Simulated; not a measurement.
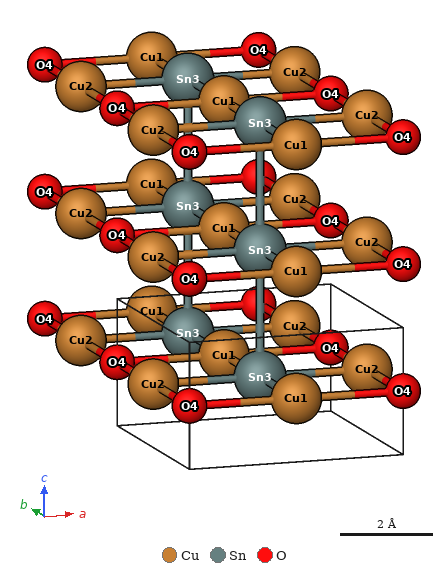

Crystalline Cu2SnO (a generated structure, set up in P4/mmm) (coarse preliminary run), before the relaxation. A ball-and-stick model of the cell of the calculation, repeated 1 × 2 × 3 with one cell outlined, seen slightly off an axis.

All numbers below come from DFT PBE, scalar-relativistic, plane waves, PAW.

Input
```yaml
crystal:
  lattice:
    - [4.9074231311, 0.0, 0.0]
    - [0.0, 4.9074231311, 0.0]
    - [0.0, 0.0, 2.8225839288]
  atoms:
    - { symbol: Cu, position: [0.5, 0.0, 0.5] }
    - { symbol: Cu, position: [0.0, 0.5, 0.5] }
    - { symbol: Sn, position: [0.5, 0.5, 0.5] }
    - { symbol: O, position: [0.0, 0.0, 0.5] }
basis:
  ecutwfc: 420
kpoints:
  mp_grid: { grid: [4, 4, 6] }
hamiltonian:
  xc: pbe
scf:
  occupations: { method: gaussian, width: 0.1 }
  lower_state_search: "off"
output:
  forces: true
  stress: true
  eigenvalues: true
relax:
  adjacent_minimum: "off"
  f_tol: 0.04
  max_steps: 70
  cell: { stress_tol: 0.4 }
```

Command:
```bash
dft run input.yaml --threads 1 --pin off --max-ram 2560MiB --backend cpu --events-out ev --progress --plain --runs-dir out
```

Q: Where does the relaxation end?

A: The energy falls by 3.9 meV per cell of the calculation in 2 accepted moves (3 points after the start). All forces vanish by symmetry, so only the cell relaxes. Pressure: −0.50 GPa at the start and −0.04 GPa at the end. The SCF was repeated once at an unchanged geometry on a basis and grid sized afresh for the cell, which shifted the energy by 0.1 meV per cell of the calculation at most. The atoms keep their places relative to the cell (all moves are under 0.005 Å). The drawn cell changes at constant volume: a = b 4.907 → 4.879 Å (−0.6 %), c 2.823 → 2.855 Å (+1.1 %). Among the contacts that change: Sn3–Sn3 2.823 → 2.855 Å, Cu1–Sn3 2.454 → 2.440 Å, Cu1–O4 2.454 → 2.440 Å. The space group stays P4/mmm (No. 123). The run took 7 s on 1 thread of Intel(R) Xeon(R) 6975P-C (Granite Rapids) (shared host), peak memory 0.45 GiB.

Step by step:

| step | E − E(0), meV/atom | pressure, GPa | volume, Å³/atom | note |
| --- | --- | --- | --- | --- |
| 0 | 0.00 | -0.50 | 16.994 |  |
| 1 | -0.74 | -0.20 | 16.973 |  |
| 2 | -0.94 | -0.05 | 16.991 |  |
| 3 | -0.97 | -0.04 | 16.991 | same geometry, new basis |

Final geometry:

```
Cu Sn O
1.0
     4.87913    0.00000    0.00000
     0.00000    4.87913    0.00000
     0.00000    0.00000    2.85490
Cu Sn O
2 1 1
Direct
  0.50000 0.00000 0.50000
  0.00000 0.50000 0.50000
  0.50000 0.50000 0.50000
  0.00000 0.00000 0.50000
```

The end point in the same view:

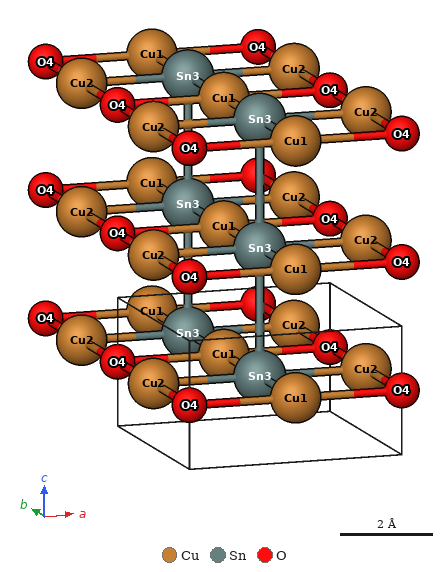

Limits of the set-up: the k-point mesh is coarse for a cell with partly filled bands.
